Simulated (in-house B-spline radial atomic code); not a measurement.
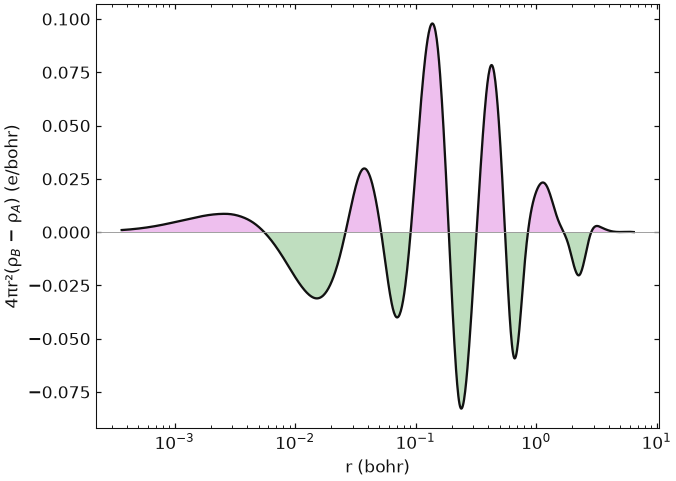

The Cs⁴⁺ ion in [Kr] 4d10 5s2 5p3 (high spin) was computed by two methods: PBE; TPSSh. Both runs are scalar-relativistic, spin-polarised and spherical. Computed with an in-house B-spline radial code.

The plot shows the radial density of run B less that of run A; on the logarithmic r axis, areas aren't charges.

A is TPSSh and B is PBE.

**Where does the charge move between the methods?**

B holds 0.031 electrons more than A where the difference is positive (most at r = 0.14 bohr) and as many fewer where it is negative (most at r = 0.24 bohr), out of 51 electrons.

Run times: of two timed runs behind this, the shorter needed 0.37 s of wall time and the longer 0.71 s, on one thread (processor not recorded).
